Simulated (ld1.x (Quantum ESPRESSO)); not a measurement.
**A TM potential for iron, from input to tests**

Aim: build the potential from the settings below, then test how well it stands in for the atom: other configurations, scattering, ghost states and the plane-wave cutoff that it needs.

Method: ld1.x (Quantum ESPRESSO) 7.5, PBEsol, scalar-relativistic.

### Step 1. The atom and the settings

Typed settings, in words:

```json
{
  "element": "iron (Fe, Z = 26)",
  "type": "norm-conserving Troullier–Martins (Kleinman–Bylander form)",
  "frozen core": "[Ar]",
  "valence charge": "8",
  "reference configuration": "3d6 4s2 4p0",
  "partial waves": "4p (bound, empty): rc 3.40 bohr; 3d (bound): rc 1.15 bohr; 4f channel at -0.1 Ry: rc 3.25 bohr; 4s (bound): rc 1.75 bohr",
  "local potential": "the s channel",
  "core correction": "a·sin(br)/r model core, default radius (core density twice the valence density)"
}
```

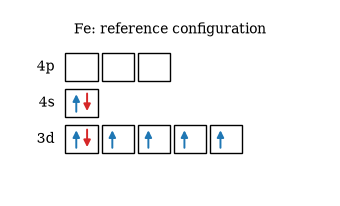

The outer shells as boxes. The arrows follow Hund's rule for the drawing; the calculation itself is spin-unpolarised.

### Step 2. Generation

Contents of Fe.in:

```
 &input
   title='Fe', zed=26., rel=1, dft='PBESOL', iswitch=3,
   config='[Ar] 3d6 4s2 4p0 4f-2',
   nld=4, rlderiv=3.70, eminld=-3.0, emaxld=5.0, deld=0.02
 /
 &inputp
   pseudotype=2, tm=.true., lloc=0,
   nlcc=.true.,
   file_pseudopw='Fe.UPF', file_wfcaegen='ae.wfc', file_wfcncgen='nc.wfc', file_beta='beta', file_chi='chi'
 /
4
4P  2  1   0.00   0.00  3.40  3.40  0.0
3D  3  2   6.00   0.00  1.15  1.15  0.0
4F  4  3  -2.00  -0.10  3.25  3.25  0.0
4S  1  0   2.00   0.00  1.75  1.75  0.0
 &test
   configts(1)='3d6 4s2 4p0'
 /
```

Launch:

```sh
$ ld1.x < Fe.in > Fe.out
```

The output, Fe.out (without the banner and most projector matrices):

```text
     Program LD1 v.7.5
     --------------------------- All-electron run ----------------------------

     Fe
     scalar relativistic calculation

     atomic number is 26.00
     dft =PBESOL   lsd =0 sic =0 latt =0  beta=0.20 tr2=1.0E-14
     Exchange-correlation= PBESOL
                           (   1   4  10   8   0   0   0)
     mesh =1191 r(mesh) = 101.18024 a.u. xmin = -7.00 dx = 0.01250
     1 Ry =  13.60569312 eV, c = 137.03599908

     n l     nl                  e(Ry)          e(Ha)          e(eV)
     1 0     1S 1( 2.00)      -513.8799      -256.9400     -6991.6928
     2 0     2S 1( 2.00)       -60.1837       -30.0918      -818.8409
     2 1     2P 1( 6.00)       -51.3016       -25.6508      -697.9943
     3 0     3S 1( 2.00)        -6.8917        -3.4458       -93.7661
     3 1     3P 1( 6.00)        -4.4043        -2.2022       -59.9241
     3 2     3D 1( 6.00)        -0.5534        -0.2767        -7.5291
     4 0     4S 1( 2.00)        -0.3903        -0.1952        -5.3104
     4 1     4P 1( 0.00)        -0.0955        -0.0477        -1.2992

     final scf error:  3.2E-15 reached in  33 iterations

     Etot =   -2542.526533 Ry,   -1271.263267 Ha,  -34592.835771 eV

     Ekin =    2572.635545 Ry,    1286.317773 Ha,   35002.489744 eV
     Encl =   -6082.404145 Ry,   -3041.202072 Ha,  -82755.324243 eV
     Eh   =    1075.906622 Ry,     537.953311 Ha,   14638.455326 eV
     Exc  =    -108.664556 Ry,     -54.332278 Ha,   -1478.456598 eV

     normalization and overlap integrals

     s(1S/1S) =  1.000000  <r> =   0.0585  <r2> =    0.0046  r(max) =   0.0385
     s(2S/2S) =  1.000000  <r> =   0.2672  <r2> =    0.0843  r(max) =   0.2213
     s(2P/2P) =  1.000000  <r> =   0.2357  <r2> =    0.0683  r(max) =   0.1790
     s(3S/3S) =  1.000000  <r> =   0.8113  <r2> =    0.7603  r(max) =   0.6990
     s(3P/3P) =  1.000000  <r> =   0.8582  <r2> =    0.8698  r(max) =   0.7167
     s(3D/3D) =  1.000000  <r> =   1.1413  <r2> =    1.7660  r(max) =   0.7078
     s(4S/4S) =  1.000000  <r> =   2.9755  <r2> =   10.3099  r(max) =   2.4095
     s(4P/4P) =  1.000000  <r> =   4.4149  <r2> =   23.5862  r(max) =   3.2933

     ------------------------ End of All-electron run ------------------------

     --------------------- Generating NC pseudopotential ---------------------

      Generating local pot.: lloc=0, matching radius rcloc =   1.7500

      Computing core charge for nlcc:

       r > 0.88 : true rho core
       r < 0.88 : rho core = a sin(br)/r    a=  15.87  b=   2.73

      Integrated core pseudo-charge :   8.46

      Wfc   4P  rcut= 3.377  Using Troullier-Martins method

      Wfc   3D  rcut= 1.152  Using Troullier-Martins method

      Wfc   4F  rcut= 3.212  Using Troullier-Martins method

     ------------------- End of pseudopotential generation -------------------

     [... the all-electron block is printed once more ...]


     Computing logarithmic derivative in   3.70867
     Computing logarithmic derivative in   3.70867
     Computing the partial wave expansion
       no projector for channel:   0
     R is outside the sphere for l=    1 j= 0.00
     R is outside the sphere for l=    2 j= 0.00
     R is outside the sphere for l=    3 j= 0.00

     ---------------------- Testing the pseudopotential ----------------------

     Fe
     scalar relativistic calculation

     atomic number is 26.00   valence charge is  8.00
     dft =PBESOL   lsd =0 sic =0 latt =0  beta=0.20 tr2=1.0E-14
     mesh =1191 r(mesh) = 101.18024 xmin = -7.00 dx = 0.01250

     n l     nl             e AE (Ry)        e PS (Ry)    De AE-PS (Ry)
     3 2     3D   1( 6.00)       -0.55338       -0.55338        0.00000
     1 0     4S   1( 2.00)       -0.39031       -0.39031       -0.00000
     2 1     4P   1( 0.00)       -0.09549       -0.09549        0.00000

     eps = 7.2E-15  iter = 13

     Etot =   -2542.526533 Ry,   -1271.263267 Ha,  -34592.835771 eV
     Etotps =   -57.108258 Ry,     -28.554129 Ha,    -776.997433 eV

     Ekin =      75.207837 Ry,      37.603918 Ha,    1023.254745 eV
     Encl =     -67.232782 Ry,     -33.616391 Ha,    -914.748605 eV
     Ehrt =      39.872069 Ry,      19.936035 Ha,     542.487136 eV
     Ecxc =     -26.636800 Ry,     -13.318400 Ha,    -362.412126 eV
     (Ecc =     -14.272586 Ry,      -7.136293 Ha,    -194.188420 eV)
     Epseu=     -78.318581 Ry,     -39.159291 Ha,   -1065.578584 eV

     ---------------------- End of pseudopotential test ----------------------
```

Run time: 1.8 s. Hardware: 1 thread of Neoverse-N1, shared host. (Generation and the later configuration tests together.)

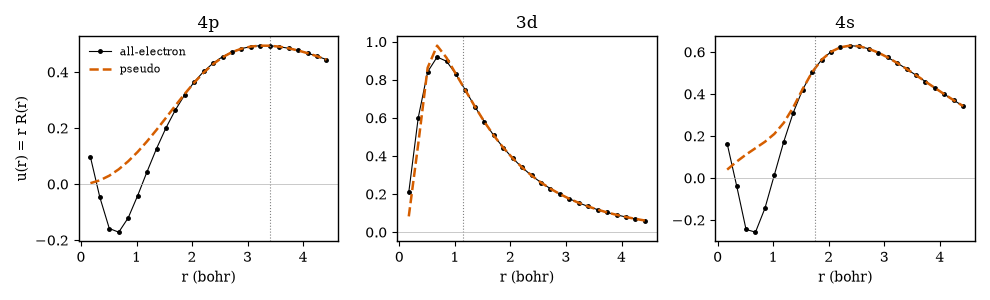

All-electron and pseudo partial waves (4p, 3d, 4s), with the matching radii dotted. The curves join 26 sampled radii, too few to resolve the innermost nodes.

### Step 3. Transferability test

Contents of Fe.test.in:

```
 &input
   title='Fe', zed=26., rel=1, dft='PBESOL', iswitch=2,
   config='[Ar] 3d6 4s2 4p0 4f-2'
 /
 &test
   file_pseudo='Fe.UPF', nconf=8,
   configts(1)='3d6 4s2 4p0',
   configts(2)='3d6 4s1 4p0',
   configts(3)='3d6 4s0 4p0',
   configts(4)='3d5 4s0 4p0',
   configts(5)='3d5 4s2 4p1',
   configts(6)='3d6 4s0 4p1',
   configts(7)='3d6 4s1.5 4p0',
   configts(8)='3d6 4s0 4p2'
 /
```

Launch:

```sh
$ ld1.x < Fe.test.in > Fe.test.out
```

Fe.test.out, the pseudopotential blocks:

```text
     ---------------------- Testing the pseudopotential ----------------------

     Fe
     scalar relativistic calculation

     atomic number is 26.00   valence charge is  8.00
     dft =PBESOL   lsd =0 sic =0 latt =0  beta=0.20 tr2=1.0E-14
     mesh =1191 r(mesh) = 101.18024 xmin = -7.00 dx = 0.01250

     n l     nl             e AE (Ry)        e PS (Ry)    De AE-PS (Ry)
     3 2     3D   1( 6.00)       -0.55338       -0.55338        0.00000
     1 0     4S   1( 2.00)       -0.39031       -0.39031       -0.00000
     2 1     4P   1( 0.00)       -0.09549       -0.09549        0.00000

     eps = 6.1E-15  iter = 11

     Etot =   -2542.526533 Ry,   -1271.263267 Ha,  -34592.835771 eV
     Etotps =   -57.108259 Ry,     -28.554130 Ha,    -776.997452 eV

     Ekin =      75.207835 Ry,      37.603918 Ha,    1023.254730 eV
     Encl =     -67.232783 Ry,     -33.616391 Ha,    -914.748610 eV
     Ehrt =      39.872070 Ry,      19.936035 Ha,     542.487144 eV
     Ecxc =     -26.636800 Ry,     -13.318400 Ha,    -362.412127 eV
     (Ecc =     -14.272586 Ry,      -7.136293 Ha,    -194.188420 eV)
     Epseu=     -78.318582 Ry,     -39.159291 Ha,   -1065.578588 eV

     ---------------------- End of pseudopotential test ----------------------

     ---------------------- Testing the pseudopotential ----------------------

     Fe
     [...]
     n l     nl             e AE (Ry)        e PS (Ry)    De AE-PS (Ry)
     3 2     3D   1( 6.00)       -1.17477       -1.16996       -0.00481
     1 0     4S   1( 1.00)       -0.90596       -0.90705        0.00109
     2 1     4P   1( 0.00)       -0.53612       -0.53726        0.00114

     eps = 6.3E-15  iter = 11

     Etot =   -2541.883795 Ry,   -1270.941898 Ha,  -34584.090870 eV
     Etotps =   -56.465044 Ry,     -28.232522 Ha,    -768.246065 eV
     dEtot_ae =       0.642738 Ry
     dEtot_ps =       0.643215 Ry,   Delta E=      -0.000477 Ry

     [...]
     ---------------------- End of pseudopotential test ----------------------

     ---------------------- Testing the pseudopotential ----------------------

     Fe
     [...]
     n l     nl             e AE (Ry)        e PS (Ry)    De AE-PS (Ry)
     3 2     3D   1( 6.00)       -1.88776       -1.88092       -0.00684  !
     1 0     4S   1( 0.00)       -1.46946       -1.47473        0.00527  !
     2 1     4P   1( 0.00)       -1.03466       -1.04004        0.00538  !

     eps = 4.2E-15  iter = 10

     Etot =   -2540.699320 Ry,   -1270.349660 Ha,  -34567.975261 eV
     Etotps =   -55.277702 Ry,     -27.638851 Ha,    -752.091448 eV
     dEtot_ae =       1.827214 Ry
     dEtot_ps =       1.830558 Ry,   Delta E=      -0.003344 Ry

     [...]
     ---------------------- End of pseudopotential test ----------------------

     ---------------------- Testing the pseudopotential ----------------------

     Fe
     [...]
     n l     nl             e AE (Ry)        e PS (Ry)    De AE-PS (Ry)
     3 2     3D   1( 5.00)       -3.17346       -3.25896        0.08550  !
     1 0     4S   1( 0.00)       -2.27969       -2.30373        0.02403  !
     2 1     4P   1( 0.00)       -1.75335       -1.75703        0.00369

     eps = 4.0E-15  iter =  7

     Etot =   -2538.186606 Ry,   -1269.093303 Ha,  -34533.788044 eV
     Etotps =   -52.730133 Ry,     -26.365067 Ha,    -717.430013 eV
     dEtot_ae =       4.339928 Ry
     dEtot_ps =       4.378126 Ry,   Delta E=      -0.038198 Ry

     [...]
     ---------------------- End of pseudopotential test ----------------------

     ---------------------- Testing the pseudopotential ----------------------

     Fe
     [...]
     n l     nl             e AE (Ry)        e PS (Ry)    De AE-PS (Ry)
     3 2     3D   1( 5.00)       -1.03734       -1.10358        0.06624  !
     1 0     4S   1( 2.00)       -0.55110       -0.55076       -0.00034
     2 1     4P   1( 1.00)       -0.19264       -0.18919       -0.00345

     eps = 6.0E-15  iter = 23

     Etot =   -2541.881497 Ry,   -1270.940748 Ha,  -34584.059598 eV
     Etotps =   -56.431989 Ry,     -28.215994 Ha,    -767.796319 eV
     dEtot_ae =       0.645037 Ry
     dEtot_ps =       0.676271 Ry,   Delta E=      -0.031234 Ry

     [...]
     ---------------------- End of pseudopotential test ----------------------

     ---------------------- Testing the pseudopotential ----------------------

     Fe
     [...]
     n l     nl             e AE (Ry)        e PS (Ry)    De AE-PS (Ry)
     3 2     3D   1( 6.00)       -1.27821       -1.27521       -0.00300
     1 0     4S   1( 0.00)       -0.96948       -0.97063        0.00115
     2 1     4P   1( 1.00)       -0.59325       -0.59438        0.00113

     eps = 3.9E-16  iter =  9

     Etot =   -2541.510683 Ry,   -1270.755342 Ha,  -34579.014423 eV
     Etotps =   -56.091942 Ry,     -28.045971 Ha,    -763.169745 eV
     dEtot_ae =       1.015850 Ry
     dEtot_ps =       1.016318 Ry,   Delta E=      -0.000467 Ry

     [...]
     ---------------------- End of pseudopotential test ----------------------

     ---------------------- Testing the pseudopotential ----------------------

     Fe
     [...]
     n l     nl             e AE (Ry)        e PS (Ry)    De AE-PS (Ry)
     3 2     3D   1( 6.00)       -0.85084       -0.84844       -0.00240
     1 0     4S   1( 1.50)       -0.64014       -0.64049        0.00035
     2 1     4P   1( 0.00)       -0.30531       -0.30565        0.00034

     eps = 4.9E-15  iter = 14

     Etot =   -2542.269730 Ry,   -1271.134865 Ha,  -34589.341787 eV
     Etotps =   -56.851357 Ry,     -28.425678 Ha,    -773.502112 eV
     dEtot_ae =       0.256803 Ry
     dEtot_ps =       0.256903 Ry,   Delta E=      -0.000100 Ry

     [...]
     ---------------------- End of pseudopotential test ----------------------

     ---------------------- Testing the pseudopotential ----------------------

     Fe
     [...]
     n l     nl             e AE (Ry)        e PS (Ry)    De AE-PS (Ry)
     3 2     3D   1( 6.00)       -0.78319       -0.78279       -0.00040
     1 0     4S   1( 0.00)       -0.53062       -0.53064        0.00002
     2 1     4P   1( 2.00)       -0.20327       -0.20336        0.00009

     eps = 4.8E-15  iter = 11

     Etot =   -2541.902569 Ry,   -1270.951284 Ha,  -34584.346299 eV
     Etotps =   -56.484340 Ry,     -28.242170 Ha,    -768.508600 eV
     dEtot_ae =       0.623965 Ry
     dEtot_ps =       0.623919 Ry,   Delta E=       0.000046 Ry

     [...]
     ---------------------- End of pseudopotential test ----------------------
```

Excitation and ionisation energies from 3d6 4s2 4p0, with the error of the potential.

| valence configuration | charge | ΔE all-electron (eV) | error AE − PS (meV) |
| --- | --- | --- | --- |
| 3d6 4s1 4p0 | +1 | 8.745 | -6.5 |
| 3d6 4s0 4p0 | +2 | 24.861 | -45 |
| 3d5 4s0 4p0 | +3 | 59.048 | -520 |
| 3d5 4s2 4p1 | 0 | 8.776 | -425 |
| 3d6 4s0 4p1 | +1 | 13.821 | -6.4 |
| 3d6 4s1.5 4p0 | +0.5 | 3.494 | -1.4 |
| 3d6 4s0 4p2 | 0 | 8.489 | +0.6 |

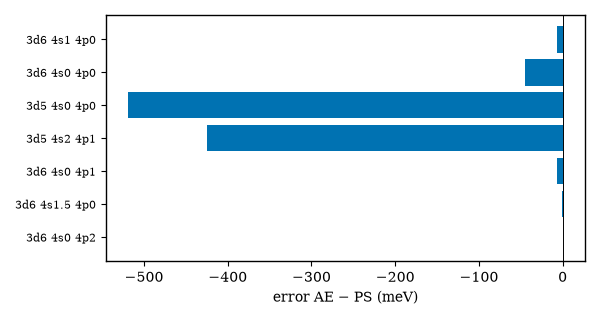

Error of the potential in each test configuration.

### Step 4. Logarithmic derivatives

Taken from the files of the generation run. The phase is arctan(r·u′/u) with u = r·R, unwrapped, with energies in Ry. A pole is an energy at which the radial function vanishes at the test radius. The pseudo phase is shifted by a multiple of π to meet the all-electron one at the reference energy. Levels narrower than the energy grid can be missing from the poles. The last column is the largest difference on the grid between −1 and +1 Ry.

| channel | radius (bohr) | reference (Ry) | poles AE | poles PS | window around the reference with phases within 0.05 rad (Ry) | largest difference near zero (rad) |
| --- | --- | --- | --- | --- | --- | --- |
| s | 3.71 | -0.39 | 0.03, 3.50 | 0.02, 2.84 | below 1.0 | 0.022 |
| p | 3.71 | -0.10 | 0.64, 4.20 | 0.64, 4.45 | below 2.2 | 0.001 |
| d | 3.71 | -0.55 | -0.53, 1.77 | -0.53, 2.00 | below 0.3 | 0.192 |
| f | 3.71 | -0.10 | 2.47 | 2.50 | below 3.4 | 0.001 |

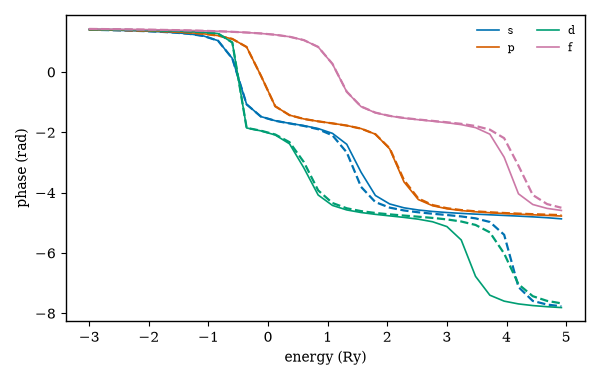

Phases by channel: all-electron solid, pseudo dashed.

### Step 5. Cutoff and ghost test in a Bessel basis

This step uses the generator's waves and projectors in a separate script. Basis: spherical Bessel functions vanishing at 20 bohr, q² up to the cutoff; potential fixed at the reference.

All-electron valence levels (Ry): 4p -0.0955, 3d -0.5534, 4s -0.3903. The lowest levels of each channel (Ry) by cutoff; the last column sums, over occupied levels, occupation times the distance from the level at 400 Ry. A positive value at high cutoff is not a bound level.

| cutoff (Ry) | p #1 | d #1 | f #1 | s #1 | Σ f·Δε (mRy) |
| --- | --- | --- | --- | --- | --- |
| 8 | -0.0954 | 0.0600 | 0.1116 | -0.3752 | 3710.9 |
| 21 | -0.0955 | 0.0600 | 0.1116 | -0.3879 | 3685.2 |
| 45 | -0.0955 | 0.0592 | 0.1116 | -0.3899 | 3676.5 |
| 90 | -0.0955 | -0.3619 | 0.1116 | -0.3903 | 1148.7 |
| 160 | -0.0955 | -0.5527 | 0.1116 | -0.3903 | 3.9 |
| 230 | -0.0955 | -0.5532 | 0.1116 | -0.3903 | 0.9 |
| 300 | -0.0955 | -0.5533 | 0.1116 | -0.3903 | 0.2 |
| 400 | -0.0955 | -0.5534 | 0.1116 | -0.3903 | 0.0 |

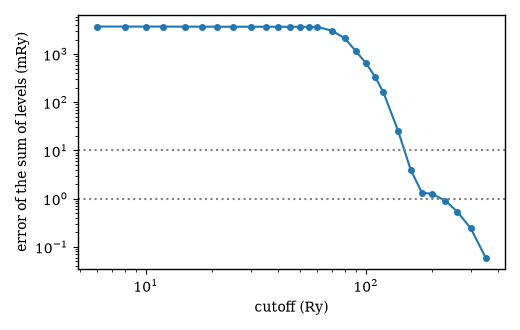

Occupation-weighted error of the valence levels against the cutoff; the dotted lines mark 10 and 1 mRy.

The sum stays within 10 mRy from 160 Ry and within 1 mRy from 230 Ry. The sum leaves out empty levels, which can need more. Ghost test: no level below the all-electron spectrum of its channel (p, d, f, s tested).

### Step 6. Summary of results

| quantity | value |
| --- | --- |
| cutoffs for 10 and 1 mRy, occupied levels | 160 Ry and 230 Ry |
| bound ghosts | none found |
| largest test error (AE − PS) | -520 meV, for 3d5 4s0 4p0 |
| largest phase difference near zero energy, channels read | 0.192 rad |

In words: The worst unpolarised test, 3d5 4s0 4p0, is off by 520 meV on 59.0 eV; by total energies transferability rates as poor. That test lies far up in energy; among those under 40 eV, nearer to bonding, the largest error is 425 meV. By its cutoff, 160 Ry for the looser tolerance, it is very hard. The slowest occupied level is 3d: taken alone it needs 160 Ry to come within 1 mRy, against 40 Ry for 4s. It is free of bound ghosts as far as tested. Near zero energy the largest phase difference among the channels read is 0.19 rad, in the d channel. These are tests on the free atom; a crystal test is still owed.
